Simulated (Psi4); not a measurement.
# CH2N: polarizability calculation

System: CH2N, multiplicity 2, SMILES [CH]=N.
Method: wB97X-D/6-311+G**, UKS (Psi4 1.11).

The geometry comes from this level: GFN2-xTB.

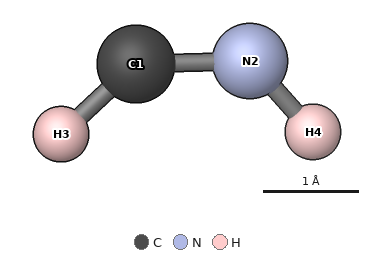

*The structure as given in the input (ball-and-stick view, seen at a tilt; atoms are numbered from 1 in the order of the input).*

Bond lengths as drawn: C–H 1.08 Å, C–N 1.21 Å and H–N 1.02 Å.

## Input (ch2n.inp)
```
memory 1.6 GB

molecule mol {
  0 2
  C      0.385180    -0.232320     0.515520
  N      0.247250     0.607200    -0.344340
  H     -0.141410    -1.107130     0.869550
  H     -0.491010     0.732250    -1.040720
  units angstrom
  symmetry c1
}

set {
  basis                6-311+G**
  reference            uks
  puream               true
  scf_type             pk
  dft_radial_points    99
  dft_spherical_points 590
  maxiter              150
}

properties("wb97x-d", properties=['dipole_polarizabilities'])
print_variables()
```

Launch command:
```bash
psi4 -n 1 ch2n.inp ch2n.out
```

## Output
```
Psi4 1.11 release

   => Loading Basis Set <=

    Name: 6-311+G**
    Role: ORBITAL
    Keyword: BASIS

   => WB97X-D: Empirical Dispersion <=

    Chai and Head-Gordon Dispersion Correction

        s6 =       1.000000

         ---------------------------------------------------------
                                   SCF
                              UKS Reference
                        1 Threads,   1525 MiB Core
         ---------------------------------------------------------

  ==> Geometry <==

    Molecular point group: c1
    Full point group: C1

    Geometry (in Angstrom), charge = 0, multiplicity = 2:

       Center              X                  Y                   Z               Mass
    ------------   -----------------  -----------------  -----------------  -----------------
         C            0.119391617831    -0.422800232943     0.472980158299    12.000000000000
         N           -0.018538382169     0.416719767057    -0.386879841701    14.003074004430
         H           -0.407198382169    -1.297610232943     0.827010158299     1.007825032230
         H           -0.756798382169     0.541769767057    -1.083259841701     1.007825032230

  Running in c1 symmetry.

  Rotational constants: A =     15.93219  B =      1.28840  C =      1.19201 [cm^-1]
  Rotational constants: A = 477634.94588  B =  38625.37377  C =  35735.61618 [MHz]
  Nuclear repulsion =   28.430504318920644

  Charge       = 0
  Multiplicity = 2
  Electrons    = 15
  Nalpha       = 8
  Nbeta        = 7

  ==> Algorithm <==

  SCF Algorithm Type is PK.
  DIIS enabled.
  MOM disabled.
  Fractional occupation disabled.
  Guess Type is SAD.
  Energy threshold   = 1.00e-06
  Density threshold  = 1.00e-06
  Integral threshold = 1.00e-12

  ==> Primary Basis <==

  Basis Set: 6-311+G**
    Blend: 6-311+G**
    Number of shells: 28
    Number of basis functions: 56
    Number of Cartesian functions: 58
    Spherical Harmonics?: true
    Max angular momentum: 2

  ==> DFT Potential <==

   => LibXC <=

    Version 7.1.2

   => Composite Functional: WB97X-D <=

    wB97X-D Hyb-GGA Exchange-Correlation Functional

    Deriv               =              1
    GGA                 =           TRUE
    Meta                =          FALSE

    Exchange Hybrid     =           TRUE
    MP2 Hybrid          =          FALSE

   => Exchange-Correlation Functionals <=

    1.0000   wB97X-D range-separated functional

   => Exact (HF) Exchange <=

    0.7780            HF,LR [omega = 0.2000]
    0.2220               HF

   => LibXC Density Thresholds  <==

    XC_HYB_GGA_XC_WB97X_D:  1.00E-14

   => Molecular Quadrature <=

    Radial Scheme          =       TREUTLER
    Pruning Scheme         =           NONE
    Nuclear Scheme         =       TREUTLER

    Blocking Scheme        =         OCTREE
    BS radius alpha        =              1
    Pruning alpha          =              1
    Radial Points          =             99
    Spherical Points       =            590
    Total Points           =         227715
    Total Blocks           =           1686
    Max Points             =            256
    Max Functions          =             56
    Weights Tolerance      =       1.00E-15

  ==> Integral Setup <==

  Using in-core PK algorithm.
   Calculation information:
      Number of atoms:                   4
      Number of AO shells:              28
      Number of primitives:             50
      Number of atomic orbitals:        58
      Number of basis functions:        56

      Integral cutoff                 1.00e-12
      Number of threads:                 1

  Performing in-core PK
  Using 3823218 doubles for integral storage.
  We computed 82602 shell quartets total.
  Whereas there are 82621 unique shell quartets.

  Computing range-separated integrals for PK
  We computed 82602 wK shell quartets total.
  Whereas there are 82621 wK unique shell quartets.

  ==> DiskJK: Disk-Based J/K Matrices <==

    J tasked:                  Yes
    K tasked:                  Yes
    wK tasked:                 Yes
    Omega:               2.000E-01
    Memory [MiB]:              794
    Schwarz Cutoff:          1E-12

  Cached 100.0% of DFT collocation blocks in 0.341 [GiB].

  Minimum eigenvalue in the overlap matrix is 2.2602287731E-03.
  Reciprocal condition number of the overlap matrix is 3.7568505991E-04.
    Using symmetric orthogonalization.

  ==> Pre-Iterations <==

  SCF Guess: Superposition of Atomic Densities via on-the-fly atomic UHF (no occupation information).

   -------------------------
    Irrep   Nso     Nmo
   -------------------------
     A         56      56
   -------------------------
    Total      56      56
   -------------------------

  ==> Iterations <==

                        Total Energy        Delta E     RMS |[F,P]|

   @UKS iter SAD:   -93.29328796970169   -9.32933e+01   0.00000e+00
   @UKS iter   1:   -93.83158025077852   -5.38292e-01   9.29132e-03 ADIIS/DIIS
   @UKS iter   2:   -93.84236908083930   -1.07888e-02   9.03808e-03 ADIIS/DIIS
   @UKS iter   3:   -93.94431391277890   -1.01945e-01   1.92178e-03 ADIIS/DIIS
   @UKS iter   4:   -93.94941813345861   -5.10422e-03   2.77058e-04 ADIIS/DIIS
   @UKS iter   5:   -93.94964840137288   -2.30268e-04   7.05064e-05 DIIS
   @UKS iter   6:   -93.94968888750471   -4.04861e-05   3.62630e-05 DIIS
   @UKS iter   7:   -93.94970487212677   -1.59846e-05   1.56386e-05 DIIS
   @UKS iter   8:   -93.94970844062382   -3.56850e-06   6.14230e-06 DIIS
   @UKS iter   9:   -93.94970899098219   -5.50358e-07   1.89884e-06 DIIS
   @UKS iter  10:   -93.94970903701014   -4.60279e-08   6.79219e-07 DIIS
  Energy and wave function converged.

  ==> Post-Iterations <==

   Electrons on quadrature grid:
      Nalpha   =    7.9999999866 ; deviation = -1.343e-08
      Nbeta    =    6.9999999906 ; deviation = -9.420e-09
      Ntotal   =   14.9999999772 ; deviation = -2.285e-08

   @Spin Contamination Metric:   5.018430431E-03
   @S^2 Expected:                7.500000000E-01
   @S^2 Observed:                7.550184304E-01
   @S   Expected:                5.000000000E-01
   @S   Observed:                5.000000000E-01

    Orbital Energies [Eh]
    ---------------------

    Alpha Occupied:

       1A    -14.454794     2A    -10.341870     3A     -1.034700
       4A     -0.722249     5A     -0.631558     6A     -0.462626
       7A     -0.448950     8A     -0.275799

    Alpha Virtual:

       9A      0.049931    10A      0.064366    11A      0.090582
      12A      0.112053    13A      0.124067    14A      0.170780
      15A      0.213188    16A      0.228699    17A      0.229620
      18A      0.286677    19A      0.299301    20A      0.442299
      21A      0.531729    22A      0.611382    23A      0.612786
      24A      0.648724    25A      0.734673    26A      0.839295
      27A      0.893003    28A      0.911675    29A      0.973206
      30A      1.159436    31A      1.181134    32A      1.292619
      33A      1.346732    34A      1.486725    35A      1.595215
      36A      1.642920    37A      1.672549    38A      1.913526
      39A      2.068570    40A      2.228531    41A      2.325091
      42A      2.350190    43A      2.569380    44A      2.641558
      45A      2.667517    46A      2.774706    47A      2.920318
      48A      2.950682    49A      3.023124    50A      3.332461
      51A      3.713110    52A      3.972422    53A      4.209672
      54A      4.979152    55A     24.118658    56A     35.785372

    Beta Occupied:

       1A    -14.450827     2A    -10.331787     3A     -1.023376
       4A     -0.695921     5A     -0.612266     6A     -0.439824
       7A     -0.412694

    Beta Virtual:

       8A      0.008883     9A      0.063548    10A      0.073230
      11A      0.099814    12A      0.131597    13A      0.133249
      14A      0.176708    15A      0.226669    16A      0.234504
      17A      0.241201    18A      0.292947    19A      0.308722
      20A      0.457007    21A      0.548620    22A      0.620923
      23A      0.621969    24A      0.671891    25A      0.753230
      26A      0.852026    27A      0.895290    28A      0.917985
      29A      0.988406    30A      1.174495    31A      1.188465
      32A      1.333419    33A      1.384530    34A      1.501195
      35A      1.620872    36A      1.658603    37A      1.688534
      38A      1.927317    39A      2.084385    40A      2.257843
      41A      2.341081    42A      2.370182    43A      2.589387
      44A      2.656365    45A      2.679648    46A      2.796161
      47A      2.934413    48A      2.963222    49A      3.064159
      50A      3.348687    51A      3.727662    52A      3.974764
      53A      4.227336    54A      4.985714    55A     24.135678
      56A     35.789415

    Final Occupation by Irrep:
              A
    DOCC [     7 ]
    SOCC [     1 ]
    NA   [     8 ]
    NB   [     7 ]

  @UKS Final Energy:   -93.94970903701014

   => Energetics <=

    Nuclear Repulsion Energy =             28.4305043189206437
    One-Electron Energy =                -182.3433452118675291
    Two-Electron Energy =                  68.9115223299142627
    DFT Exchange-Correlation Energy =      -8.9481527592825323
    Empirical Dispersion Energy =          -0.0002377146949779
    VV10 Nonlocal Energy =                  0.0000000000000000
    Total Energy =                        -93.9497090370101375

  UHF NO Occupations:
  HONO-2 :    6  A 1.9992375
  HONO-1 :    7  A 1.9985206
  HONO-0 :    8  A 1.0000000
  LUNO+0 :    9  A 0.0014794
  LUNO+1 :   10  A 0.0007625
  LUNO+2 :   11  A 0.0001559
  LUNO+3 :   12  A 0.0000805

Computation Completed

Properties will be evaluated at   0.000000,   0.000000,   0.000000 [a0]

Properties computed using the WB97X-D density matrix

 Multipole Moments:

 ------------------------------------------------------------------------------------
     Multipole            Electronic (a.u.)      Nuclear  (a.u.)        Total (a.u.)
 ------------------------------------------------------------------------------------

 L = 1.  Multiply by 2.5417464519 to convert [e a0] to [Debye]
 Dipole X            :          0.3190160           -1.0911576           -0.7721416
 Dipole Y            :          0.2659935           -0.7097877           -0.4437942
 Dipole Z            :          0.0191754           -0.2391026           -0.2199271
 Magnitude           :                                                    0.9173461

 ------------------------------------------------------------------------------------

         ---------------------------------------------------------
                       CPSCF Linear Response Solver
         ---------------------------------------------------------

   ==> Requested Responses <==

    Dipole polarizabilities

   ==> Coupled-Perturbed UKS Solver <==

    Maxiter             =         100
    Convergence         =   1.000E-06
    Number of equations =           6
   -----------------------------------------------------
     Iter   Residual RMS      Max RMS  Remain  Time [s]
   -----------------------------------------------------
    Guess      2.371e+00    2.479e+00       3         4
        1      1.072e+00    1.255e+00       3         9
        2      4.085e-01    4.481e-01       3        14
        3      1.385e-01    1.538e-01       3        19
        4      5.985e-02    6.838e-02       3        23
        5      3.148e-02    3.670e-02       3        28
        6      1.300e-02    1.397e-02       3        32
        7      5.788e-03    6.625e-03       3        37
        8      1.731e-03    2.029e-03       3        41
        9      6.687e-04    7.870e-04       3        46
       10      2.163e-04    2.427e-04       3        51
       11      7.844e-05    8.902e-05       3        56
       12      2.655e-05    3.301e-05       3        60
       13      1.357e-05    1.581e-05       3        64
       14      5.003e-06    5.807e-06       3        68
       15      1.250e-06    1.524e-06       2        73
       16      5.671e-07    4.104e-07       0        77
   -----------------------------------------------------

    Solver has converged.

   ==> Response Properties <==

    => Dipole polarizabilities <=

              X          Y          Z
    ----- ---------- ---------- ----------
      X     15.28399   -0.52465    3.17254
      Y     -0.52465   21.18213   -8.68475
      Z      3.17254   -8.68475   22.18273

	total time  =         94 seconds =       1.57 minutes

  Variable Map:
  ----------------------------------------------------------------------------
  "CURRENT ENERGY"                       =>     -93.949709037010
  "CURRENT REFERENCE ENERGY"             =>     -93.949709037010
  "DD SOLVATION ENERGY"                  =>       0.000000000000
  "DFT FUNCTIONAL TOTAL ENERGY"          =>     -93.949471322315
  "DFT TOTAL ENERGY"                     =>     -93.949709037010
  "DFT VV10 ENERGY"                      =>       0.000000000000
  "DFT XC ENERGY"                        =>      -8.948152759283
  "DIPOLE POLARIZABILITY XX"             =>      15.283992389799
  "DIPOLE POLARIZABILITY XY"             =>      -0.524650851231
  "DIPOLE POLARIZABILITY XZ"             =>       3.172541486663
  "DIPOLE POLARIZABILITY YX"             =>      -0.524650188758
  "DIPOLE POLARIZABILITY YY"             =>      21.182132023129
  "DIPOLE POLARIZABILITY YZ"             =>      -8.684747139634
  "DIPOLE POLARIZABILITY ZX"             =>       3.172540715619
  "DIPOLE POLARIZABILITY ZY"             =>      -8.684746976505
  "DIPOLE POLARIZABILITY ZZ"             =>      22.182727859314
  "DISPERSION CORRECTION ENERGY"         =>      -0.000237714695
  "GRID ELECTRONS ALPHA"                 =>       7.999999986572
  "GRID ELECTRONS BETA"                  =>       6.999999990580
  "GRID ELECTRONS TOTAL"                 =>      14.999999977152
  "NUCLEAR REPULSION ENERGY"             =>      28.430504318921
  "ONE-ELECTRON ENERGY"                  =>    -182.343345211868
  "PCM POLARIZATION ENERGY"              =>       0.000000000000
  "PE ENERGY"                            =>       0.000000000000
  "SCF ITERATION ENERGY"                 =>     -93.949709037010
  "SCF ITERATIONS"                       =>      10.000000000000
  "SCF TOTAL ENERGY"                     =>     -93.949709037010
  "TWO-ELECTRON ENERGY"                  =>      68.911522329914
  "WB97X-D DISPERSION CORRECTION ENERGY" =>      -0.000237714695
  "XC GRID RADIAL POINTS"                =>      99.000000000000
  "XC GRID SPHERICAL POINTS"             =>     590.000000000000
  "XC GRID TOTAL POINTS"                 =>  227715.000000000000

  Array Variable Map:
  ----------------------------------------------------------------------------
  "SCF DIPOLE"                           =>      -0.772141599907 ... -0.219927131902 1 by 3
  "SCF TOTAL ENERGIES"                   =>     -93.293287969702 ... -93.949709037010 1 by 11
  "WB97X-D DIPOLE"                       =>      -0.772141599907 ... -0.219927131902 1 by 3

    Psi4 run time: 0:01:33.94
```

## Key numbers

- outcome: converged
- total energy: −93.949709 hartree
- dispersion energy: −0.000238 hartree
- basis functions: 56
- ⟨S²⟩: 0.755
- dipole moment: 2.33 D
- hardware: 1 thread of Intel Xeon @ 2.50GHz (Skylake/Cascade Lake), 189 GiB of memory available, shared host
- wall time: 97 s
- peak memory: 0.59 GiB
